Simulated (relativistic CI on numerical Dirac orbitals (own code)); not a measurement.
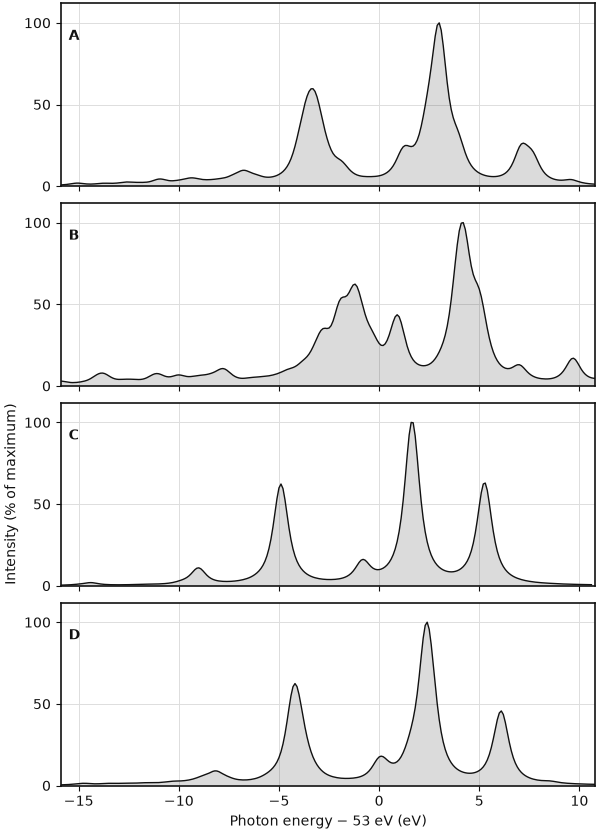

M₂,₃ X-ray absorption of V³⁺, [Ar] 3d², in 4 environments. Multiplet model: relativistic Dirac–Coulomb–Breit theory, one configuration a step, Slater integrals scaled by 1, 80 K, Voigt broadening (Lorentzian 0.8 eV, Gaussian 0.3 eV full widths), computed with a radial Dirac CI code.

(1) a field of Oh symmetry with 10Dq = 19,700 cm⁻¹
(2) a field of Oh symmetry with 10Dq = 40,400 cm⁻¹
(3) no crystal field (free ion)
(4) a field of Oh symmetry with 10Dq = 9,300 cm⁻¹

Match the spectra to the environments.

A is (1), maxima at 46.2 eV (10), 49.7 eV (60), 54.3 eV (25), 56.0 eV (100) and 60.2 eV (26); B is (2), maxima at 39.2 eV (8), 41.9 eV (8), 45.2 eV (11), 51.8 eV (62), 53.9 eV (44), 57.2 eV (100), 60.0 eV (13), 62.7 eV (17) and 64.7 eV (8); C is (3), maxima at 44.0 eV (11), 48.1 eV (62), 52.2 eV (16), 54.6 eV (100) and 58.3 eV (63); D is (4), maxima at 44.8 eV (9), 48.8 eV (62), 53.1 eV (18), 55.4 eV (100) and 59.1 eV (46) (heights in % of each maximum). The ground-state spin is S = 1.00 in all.

Limits of the model: free-ion energies, so absolute edge positions are off by a few eV from solids; core and valence shell share one n, so the strongest features autoionise and are far broader and can lie several eV off in experiment.
